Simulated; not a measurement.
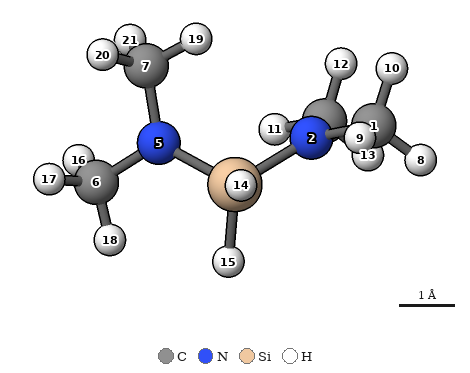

*The structure as given in the input (ball-and-stick view, seen at a tilt; atoms are numbered from 1 in the order of the input).*

Bond lengths as drawn: C–H 1.09 to 1.10 Å, C–N 1.44 Å, H–Si 1.49 Å and N–Si 1.71 Å.

# C4H14N2Si (charge −1): geometry relaxation (part 1 of 2)

- system: C4H14N2Si, charge −1, multiplicity 2
- method: PBE0/def2-SVP, UKS

The geometry comes from this level: PBE0-D4/def2-TZVP. Figures and captions count atoms from 1; the log counts them from 0 in places.

Input:
```yaml
crystal:
  periodic: [false, false, false]
  atoms:
    - {symbol: C, position_ang: [1.061960, -1.916750, -1.628160]}
    - {symbol: N, position_ang: [0.400570, -0.742520, -1.123120]}
    - {symbol: C, position_ang: [0.601640, 0.434280, -1.930070]}
    - {symbol: Si, position_ang: [-0.781910, -0.779030, 0.116660]}
    - {symbol: N, position_ang: [-0.570940, 0.572760, 1.148560]}
    - {symbol: C, position_ang: [-1.662270, 1.318740, 1.717630]}
    - {symbol: C, position_ang: [0.710850, 0.873280, 1.734350]}
    - {symbol: H, position_ang: [0.700660, -2.201840, -2.627050]}
    - {symbol: H, position_ang: [0.897470, -2.763070, -0.958680]}
    - {symbol: H, position_ang: [2.145370, -1.753060, -1.707170]}
    - {symbol: H, position_ang: [0.107140, 1.294450, -1.473900]}
    - {symbol: H, position_ang: [1.670160, 0.672350, -2.018730]}
    - {symbol: H, position_ang: [0.205720, 0.311870, -2.948790]}
    - {symbol: H, position_ang: [-0.587450, -2.122430, 0.740340]}
    - {symbol: H, position_ang: [-2.204240, -0.658920, -0.323860]}
    - {symbol: H, position_ang: [-1.496600, 2.399410, 1.610240]}
    - {symbol: H, position_ang: [-1.793680, 1.113080, 2.790020]}
    - {symbol: H, position_ang: [-2.597140, 1.069760, 1.212130]}
    - {symbol: H, position_ang: [1.497590, 0.304170, 1.234690]}
    - {symbol: H, position_ang: [0.743470, 0.633920, 2.807280]}
    - {symbol: H, position_ang: [0.951650, 1.939540, 1.627610]}
basis:
  gaussian: {orbitals: def2-SVP}
total_charge: -1
magnetization: {spin_polarized: true, initial_magnetization: 1}
hamiltonian: {xc: {name: PBE0}}
relax: {}
```

Hardware: 8 threads of Arm Neoverse V2, 24 GiB of memory available, shared host.

Command:
```bash
dft run input.yaml --threads 8 --pin off --max-ram 17400MiB --events-out events.jsonl --progress --plain --runs-dir runs
```

Log:
```
The last accepted step is kept in runs//last_step.txt (removed where the run ends without a failure and the disk answers)
Functional definition: PBE0
  name "PBE0"
  parameter a = 0.25
  parameter kappa = 0.804
  parameter beta = 0.06672455060314922
  exchange = (1 - a)*pbe_x(kappa = kappa, mu = beta*pi^2/3) + a*exact_x
  correlation = pbe_c(beta = beta)
1929 factors; integrals over basis functions are off by at most 5.3e-4 eV
mean field evaluation 1: about -15206.0388 eV, gradient 3.4e1 eV
mean field evaluation 2: about -15203.6606 eV, gradient 4.1e1 eV
mean field evaluation 4: about -15211.7641 eV, gradient 2.2e0 eV
mean field evaluation 8: about -15211.8315 eV, gradient 1.7e-1 eV
mean field evaluation 16: about -15211.8319 eV, gradient 1.1e-3 eV
mean field evaluation 32: about -15211.8116 eV, gradient 1.4e0 eV
mean field -15211.83188848 eV, -559.0245109515 hartree, gradient 1.3e-5 eV, S^2 0.750899; 6 other end points of the search recorded, 0 dependent functions left out
the calculation of the forces begins
reference -15211.83193226 eV, -559.0245125606 hartree; 34, 33 occupied and 138, 139 virtual orbitals, 1929 factors
relax step   1: F+E_penalty+E_count = -15211.83188848 eV  Δ(F+E_penalty+E_count) = +0.000e0 eV  max|allowed force component| = 7.467e-1 eV/Å  Δτ_max = 0.0000 Å  (124 SCF iters, accepted)
these checks for a lower state are left out or cut short: starts, cluster_reference, orbital_swaps, neighbouring_geometries, increment
1929 factors; integrals over basis functions are off by at most 5.7e-4 eV
mean field -15211.97388254 eV, -559.0297291372 hartree, gradient 2.6e-5 eV, S^2 0.750981; 0 other end points of the search recorded, 0 dependent functions left out
[... from here on the field's lines of each further geometry are left out, up to the last ...]
relax step   2: F+E_penalty+E_count = -15211.97388254 eV  Δ(F+E_penalty+E_count) = -1.420e-1 eV  max|allowed force component| = 5.019e-1 eV/Å  Δτ_max = 0.0837 Å  (37 SCF iters, accepted)
relax step   3: F+E_penalty+E_count = -15212.04461145 eV  Δ(F+E_penalty+E_count) = -7.073e-2 eV  max|allowed force component| = 4.601e-1 eV/Å  Δτ_max = 0.1934 Å  (37 SCF iters, accepted)
relax step   4: F+E_penalty+E_count = -15212.24383227 eV  Δ(F+E_penalty+E_count) = -1.992e-1 eV  max|allowed force component| = 8.600e-1 eV/Å  Δτ_max = 0.2000 Å  (38 SCF iters, accepted)
relax step   5: F+E_penalty+E_count = -15212.67545343 eV  Δ(F+E_penalty+E_count) = -4.316e-1 eV  max|allowed force component| = 1.452e0 eV/Å  Δτ_max = 0.1954 Å  (35 SCF iters, accepted)
relax step   6: F+E_penalty+E_count = -15212.98893567 eV  Δ(F+E_penalty+E_count) = -3.135e-1 eV  max|allowed force component| = 6.686e-1 eV/Å  Δτ_max = 0.1989 Å  (33 SCF iters, accepted)
relax step   7: F+E_penalty+E_count = -15213.04137892 eV  Δ(F+E_penalty+E_count) = -5.244e-2 eV  max|allowed force component| = 2.252e-1 eV/Å  Δτ_max = 0.1561 Å  (31 SCF iters, accepted)
relax step   8: F+E_penalty+E_count = -15213.07724441 eV  Δ(F+E_penalty+E_count) = -3.587e-2 eV  max|allowed force component| = 2.379e-1 eV/Å  Δτ_max = 0.1954 Å  (30 SCF iters, accepted)
relax step   9: F+E_penalty+E_count = -15213.10977385 eV  Δ(F+E_penalty+E_count) = -3.253e-2 eV  max|allowed force component| = 2.135e-1 eV/Å  Δτ_max = 0.1946 Å  (30 SCF iters, accepted)
relax step  10: F+E_penalty+E_count = -15213.13864661 eV  Δ(F+E_penalty+E_count) = -2.887e-2 eV  max|allowed force component| = 2.176e-1 eV/Å  Δτ_max = 0.1942 Å  (30 SCF iters, accepted)
relax step  11: F+E_penalty+E_count = -15213.15709681 eV  Δ(F+E_penalty+E_count) = -1.845e-2 eV  max|allowed force component| = 3.961e-1 eV/Å  Δτ_max = 0.1952 Å  (30 SCF iters, accepted)
relax step  12: F+E_penalty+E_count = -15213.15864256 eV  Δ(F+E_penalty+E_count) = -1.546e-3 eV  max|allowed force component| = 2.906e-1 eV/Å  Δτ_max = 0.1950 Å  (30 SCF iters, accepted)
relax step  13: F+E_penalty+E_count = -15213.17746552 eV  Δ(F+E_penalty+E_count) = -1.882e-2 eV  max|allowed force component| = 1.474e-1 eV/Å  Δτ_max = 0.0262 Å  (28 SCF iters, accepted)
relax step  14: F+E_penalty+E_count = -15213.18244411 eV  Δ(F+E_penalty+E_count) = -4.979e-3 eV  max|allowed force component| = 3.028e-2 eV/Å  Δτ_max = 0.0553 Å  (28 SCF iters, accepted)
relax step  15: F+E_penalty+E_count = -15213.18443304 eV  Δ(F+E_penalty+E_count) = -1.989e-3 eV  max|allowed force component| = 3.760e-2 eV/Å  Δτ_max = 0.0712 Å  (27 SCF iters, accepted)
relax step  16: F+E_penalty+E_count = -15213.18509021 eV  Δ(F+E_penalty+E_count) = -6.572e-4 eV  max|allowed force component| = 3.312e-2 eV/Å  Δτ_max = 0.0714 Å  (28 SCF iters, accepted)
relax step  17: F+E_penalty+E_count = -15213.18527079 eV  Δ(F+E_penalty+E_count) = -1.806e-4 eV  max|allowed force component| = 1.813e-2 eV/Å  Δτ_max = 0.0045 Å  (25 SCF iters, accepted)
the calculation of the forces begins
reference -15213.18533214 eV, -559.0742490886 hartree; 34, 33 occupied and 138, 139 virtual orbitals, 1929 factors
relax step  18: F+E_penalty+E_count = -15213.18529987 eV  Δ(F+E_penalty+E_count) = -2.909e-5 eV  max|allowed force component| = 1.933e-3 eV/Å  Δτ_max = 0.0018 Å  (23 SCF iters, accepted)
```

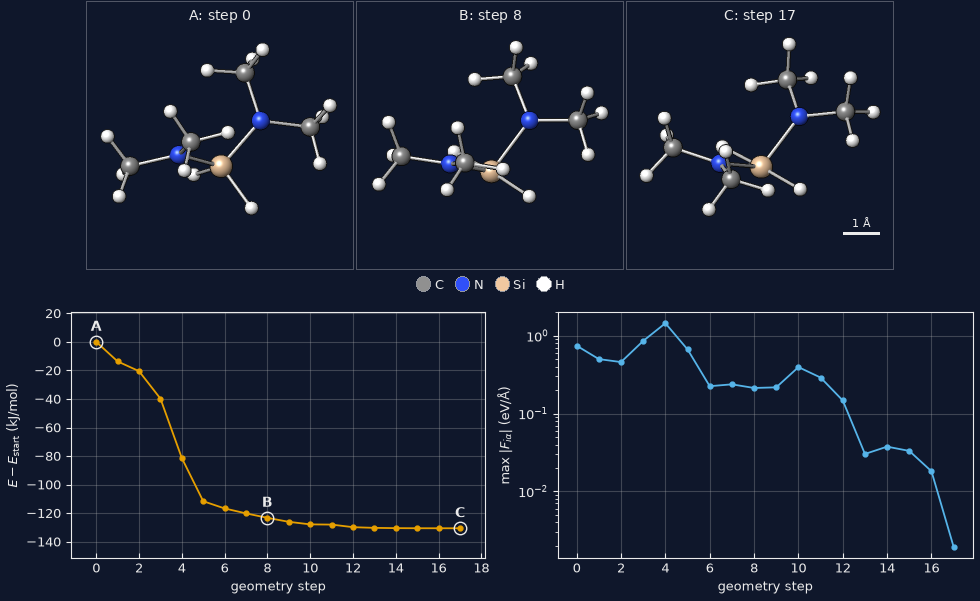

*Frames of the relaxation (ball-and-stick view, seen at a tilt) above the curves, on which the letters mark them (the first geometry is step 0 here and step 1 in the log).*

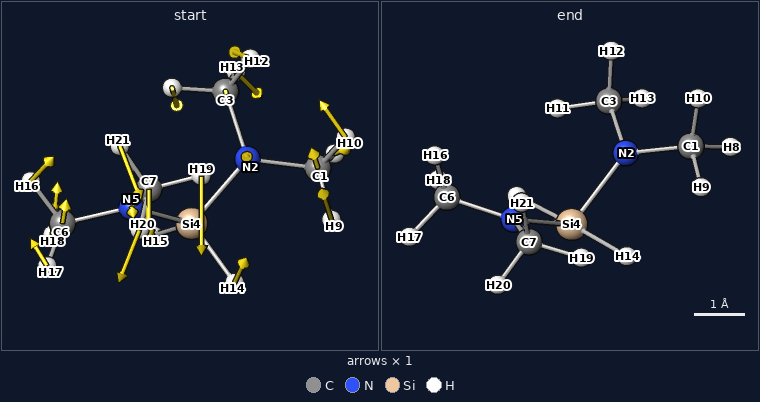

*Before (left) and after (right) the relaxation, at one scale (ball-and-stick view, seen at a tilt). The yellow arrows give the displacements, at true length.*

The largest moves after the best rigid fit, 1.66 Å, are those of H11 and H19. Largest moves by element: H 1.66 Å, C 1.08 Å, N 0.34 Å, Si 0.02 Å. Distances before and after: N2–Si4 1.714 → 1.832 Å, Si4–H14 1.494 → 1.587 Å, C1–H10 1.099 → 1.118 Å, C1–N2 1.439 → 1.423 Å. Among the angles that change: H14–Si4–H15 108.6° → 177.1°, N2–Si4–H15 116.2° → 90.8°, N2–Si4–H14 103.4° → 90.7°. The energy falls by 130.6 kJ/mol in 17 geometry steps. The largest force component goes from 0.75 to 0.0019 eV/Å. (Atoms are counted from 1 in the order of the input.)

```
1929 factors; integrals over basis functions are off by at most 5.0e-4 eV
mean field -15213.18529987 eV, -559.0742479030 hartree, gradient 5.8e-5 eV, S^2 0.752573; 1 other end points of the search recorded, 0 dependent functions left out
the calculation of the forces begins
reference -15213.18533214 eV, -559.0742490886 hartree; 34, 33 occupied and 138, 139 virtual orbitals, 1929 factors
Total energy: -15213.18533214 eV, -559.0742490886 hartree
Atom 0 at     1.399526    -1.421048    -1.625927 Å, force    -0.000139     0.000338    -0.000592 eV/Å
Atom 1 at     0.196592    -0.690691    -1.415885 Å, force    -0.000874    -0.000397     0.001933 eV/Å
Atom 2 at    -0.199844     0.052794    -2.562463 Å, force     0.000300    -0.000000    -0.000300 eV/Å
Atom 3 at    -0.797748    -0.794739     0.118993 Å, force     0.001253     0.001295    -0.000201 eV/Å
Atom 4 at    -0.474834     0.413486     1.457390 Å, force    -0.000686    -0.001134    -0.001714 eV/Å
Atom 5 at    -1.174813     1.644903     1.592401 Å, force     0.000410    -0.000035     0.000559 eV/Å
Atom 6 at     0.433107     0.179588     2.527676 Å, force     0.000030     0.000344     0.000227 eV/Å
Atom 7 at     1.323471    -2.171396    -2.451787 Å, force     0.000061    -0.000207    -0.000021 eV/Å
Atom 8 at     1.667793    -1.963132    -0.703786 Å, force    -0.000112     0.000401    -0.000035 eV/Å
Atom 9 at     2.263674    -0.765774    -1.899524 Å, force     0.000080    -0.000034    -0.000091 eV/Å
Atom 10 at    -1.124632     0.610438    -2.338955 Å, force     0.000067    -0.000056    -0.000105 eV/Å
Atom 11 at     0.573199     0.791954    -2.889643 Å, force    -0.000197     0.000050     0.000018 eV/Å
Atom 12 at    -0.396495    -0.586671    -3.458731 Å, force    -0.000013    -0.000103    -0.000159 eV/Å
Atom 13 at     0.247331    -1.807076     0.752110 Å, force    -0.000768     0.000376    -0.000119 eV/Å
Atom 14 at    -1.900290     0.160373    -0.505561 Å, force     0.000531    -0.000832     0.000239 eV/Å
Atom 15 at    -0.492587     2.530181     1.635327 Å, force    -0.000027     0.000098     0.000084 eV/Å
Atom 16 at    -1.794028     1.702608     2.521967 Å, force    -0.000204     0.000076     0.000045 eV/Å
Atom 17 at    -1.849410     1.782169     0.730864 Å, force     0.000395    -0.000066     0.000012 eV/Å
Atom 18 at     0.958264    -0.776188     2.363793 Å, force    -0.000069     0.000069     0.000060 eV/Å
Atom 19 at    -0.065145     0.126776     3.527595 Å, force    -0.000084     0.000011     0.000164 eV/Å
Atom 20 at     1.206889     0.981435     2.624126 Å, force     0.000046    -0.000195    -0.000003 eV/Å
Dipole moment:     0.390337     0.388850    -0.058219 e Å
```

Trajectory as extended XYZ (Å, eV, eV/Å), 18 frames, from step=1 to step=18:
```
21
Properties=species:S:1:pos:R:3:forces:R:3 step=1 energy=-15211.83189
C     1.0620   -1.9167   -1.6282   -0.2882   0.4230   0.1610
N     0.4006   -0.7425   -1.1231    0.1522  -0.2118  -0.7128
C     0.6016    0.4343   -1.9301   -0.2429  -0.4302   0.1884
Si   -0.7819   -0.7790    0.1167    0.0258   0.0260  -0.0038
N    -0.5709    0.5728    1.1486   -0.1051   0.2585   0.7057
C    -1.6623    1.3187    1.7176    0.3970  -0.3150  -0.1773
C     0.7108    0.8733    1.7344   -0.4516  -0.2614  -0.0847
H     0.7007   -2.2018   -2.6271   -0.1457  -0.0782  -0.4977
H     0.8975   -2.7631   -0.9587   -0.0138  -0.4114   0.4329
H     2.1454   -1.7531   -1.7072    0.5044   0.1241   0.0048
H     0.1071    1.2945   -1.4739   -0.2833   0.5109   0.2703
H     1.6702    0.6724   -2.0187    0.7467   0.1291   0.0541
H     0.2057    0.3119   -2.9488   -0.1979  -0.1131  -0.4544
H    -0.5875   -2.1224    0.7403    0.0913  -0.3470   0.1894
H    -2.2042   -0.6589   -0.3239   -0.3720   0.0674  -0.1476
H    -1.4966    2.3994    1.6102    0.1183   0.4961  -0.0977
H    -1.7937    1.1131    2.7900   -0.0026  -0.0695   0.5200
H    -2.5971    1.0698    1.2121   -0.4711  -0.0714  -0.3607
H     1.4976    0.3042    1.2347    0.4674  -0.3277  -0.2977
H     0.7435    0.6339    2.8073   -0.0431  -0.1268   0.4903
H     0.9516    1.9395    1.6276    0.1141   0.7284  -0.1825
21
Properties=species:S:1:pos:R:3:forces:R:3 step=2 energy=-15211.97388
C     1.0761   -1.9040   -1.6287   -0.0888   0.2296   0.0661
N     0.3453   -0.7542   -1.1614    0.0653  -0.2145  -0.4908
C     0.5647    0.4424   -1.9359   -0.0686  -0.2157   0.0643
Si   -0.8062   -0.8032    0.1203   -0.0301  -0.0298   0.0045
N    -0.5764    0.5239    1.1960   -0.1400   0.1400   0.5019
C    -1.6496    1.3326    1.7142    0.2180  -0.1010  -0.0853
C     0.7200    0.8375    1.7443   -0.2223  -0.0741  -0.0209
H     0.7466   -2.2293   -2.6402    0.0023  -0.0152  -0.1079
H     0.9552   -2.7493   -0.9268    0.0019  -0.0613   0.1275
H     2.1619   -1.6728   -1.6902    0.0826   0.0193   0.0070
H     0.0348    1.2993   -1.4792   -0.1131   0.1308   0.0708
H     1.6526    0.6931   -1.9612    0.1911   0.0585   0.0287
H     0.2124    0.3264   -2.9842   -0.0110  -0.0143  -0.0931
H    -0.5927   -2.1666    0.7354    0.1007  -0.0922   0.0432
H    -2.2472   -0.6627   -0.3118   -0.0983   0.0946  -0.0436
H    -1.4198    2.4121    1.5794    0.0174   0.0804  -0.0220
H    -1.8192    1.1608    2.8002    0.0009   0.0184   0.1075
H    -2.5887    1.1219    1.1704   -0.0796  -0.0160  -0.1159
H     1.5037    0.2333    1.2498    0.1197  -0.1243  -0.0718
H     0.7630    0.6455    2.8388   -0.0003   0.0031   0.0947
H     0.9637    1.9133    1.5709    0.0522   0.1839  -0.0650
21
Properties=species:S:1:pos:R:3:forces:R:3 step=3 energy=-15212.04461
C     1.1035   -1.8692   -1.6232    0.0666   0.1678   0.0127
N     0.2432   -0.7731   -1.2334    0.1779  -0.3451  -0.3777
C     0.4800    0.4519   -1.9566    0.1164   0.0704  -0.0222
Si   -0.8426   -0.8394    0.1257   -0.0849  -0.0845   0.0126
N    -0.5837    0.4339    1.2843   -0.2866   0.2368   0.3939
C    -1.6163    1.3583    1.6996    0.1635   0.0615  -0.0470
C     0.7331    0.7566    1.7757    0.0720   0.1172  -0.0060
H     0.8491   -2.2727   -2.6445    0.1203   0.1502   0.3287
H     1.0459   -2.6957   -0.8707   -0.0318   0.2410  -0.1700
H     2.1778   -1.5286   -1.6471   -0.3653  -0.1449  -0.0220
H    -0.1510    1.2774   -1.5283    0.1558  -0.2587  -0.1808
H     1.5735    0.7640   -1.8523   -0.4601  -0.0623  -0.0893
H     0.2444    0.3381   -3.0536    0.1191   0.0905   0.3843
H    -0.5600   -2.2239    0.7066    0.1049   0.1472  -0.0341
H    -2.2999   -0.6253   -0.2800    0.1499   0.1066  -0.0039
H    -1.2837    2.4192    1.5136   -0.1374  -0.3558   0.0970
H    -1.8623    1.2635    2.7956    0.0991   0.0683  -0.3614
H    -2.5446    1.2026    1.0942    0.2638  -0.0099   0.1354
H     1.4907    0.0572    1.3285   -0.2301   0.1845   0.1918
H     0.7847    0.6872    2.9001    0.0317   0.0597  -0.4067
H     1.0184    1.8180    1.4657   -0.0450  -0.4407   0.1645
21
Properties=species:S:1:pos:R:3:forces:R:3 step=4 energy=-15212.24383
C     1.1321   -1.8354   -1.6044   -0.1457   0.3481  -0.0128
N     0.1909   -0.7901   -1.2810    0.4118  -0.0580  -0.3386
C     0.3790    0.4388   -2.0053    0.0124  -0.1769   0.0288
Si   -0.8536   -0.8504    0.1273   -0.8600  -0.8569   0.1283
N    -0.5931    0.3894    1.3410   -0.0103   0.4580   0.2786
C    -1.5859    1.3834    1.6720    0.3472  -0.1474  -0.0172
C     0.7281    0.6641    1.8401   -0.1793   0.0106  -0.0039
H     0.9350   -2.2773   -2.6168    0.1433   0.0594   0.2388
H     1.0963   -2.6368   -0.8289   -0.0622   0.2103  -0.1417
H     2.1825   -1.4416   -1.6043   -0.1694  -0.1252  -0.0777
H    -0.3197    1.2239   -1.6157    0.1905  -0.3243  -0.1670
H     1.4411    0.8233   -1.8823   -0.3255  -0.0232  -0.1355
H     0.1809    0.2978   -3.1008    0.1322   0.1915   0.2355
H    -0.3740   -2.1722    0.7587    0.4679   0.0691   0.0957
H    -2.2578   -0.4498   -0.3661    0.0507   0.4476  -0.1731
H    -1.2040    2.4163    1.4582   -0.1110  -0.1542   0.1195
H    -1.8715    1.3444    2.7565    0.0223   0.1056  -0.2635
H    -2.4930    1.2454    1.0372    0.2294  -0.0437   0.1167
H     1.4519   -0.0960    1.4469   -0.2974   0.2178   0.1829
H     0.7523    0.6320    2.9617    0.1535   0.0931  -0.2781
H     1.0824    1.6906    1.5058   -0.0005  -0.3015   0.1841
21
Properties=species:S:1:pos:R:3:forces:R:3 step=5 energy=-15212.67545
C     1.1319   -1.8170   -1.5948   -0.2442   0.2594   0.1461
N     0.1546   -0.8065   -1.2822    0.8007   0.1813  -0.5992
C     0.3356    0.4192   -2.0067   -0.0206  -0.0748   0.2096
Si   -0.9062   -0.9028    0.1352   -1.4520  -1.4467   0.2166
N    -0.6089    0.3540    1.3500    0.2622   0.8776   0.4406
C    -1.5691    1.3815    1.6600    0.2366  -0.2669  -0.1449
C     0.7093    0.6217    1.8509   -0.1048  -0.0502  -0.1909
H     0.9674   -2.2830   -2.5993    0.0757   0.0364   0.1587
H     1.1050   -2.6071   -0.8122   -0.0513   0.1532  -0.1946
H     2.1741   -1.4053   -1.5977   -0.1150  -0.0568  -0.0492
H    -0.3968    1.1764   -1.6435    0.1868  -0.2451  -0.1740
H     1.3754    0.8472   -1.8640   -0.3213  -0.0816  -0.1039
H     0.1890    0.2983   -3.1096    0.0327   0.0813   0.1439
H    -0.1847   -2.1365    0.7912    0.6701   0.1593   0.2077
H    -2.2287   -0.2679   -0.4311    0.1219   0.6298  -0.3259
H    -1.1691    2.4065    1.4477   -0.0481  -0.1056   0.0736
H    -1.8800    1.3740    2.7354    0.0119   0.0509  -0.1718
H    -2.4661    1.2510    1.0152    0.1807  -0.0242   0.1753
H     1.4096   -0.1674    1.4926   -0.2180   0.2140   0.1787
H     0.7540    0.6413    2.9690    0.0588   0.0099  -0.1575
H     1.1038    1.6226    1.4942   -0.0629  -0.3011   0.1612
```

The run behind this (21 atoms in its input) took 69 s of wall time on 8 threads of Arm Neoverse V2. The machine was shared, and the program was a development build.
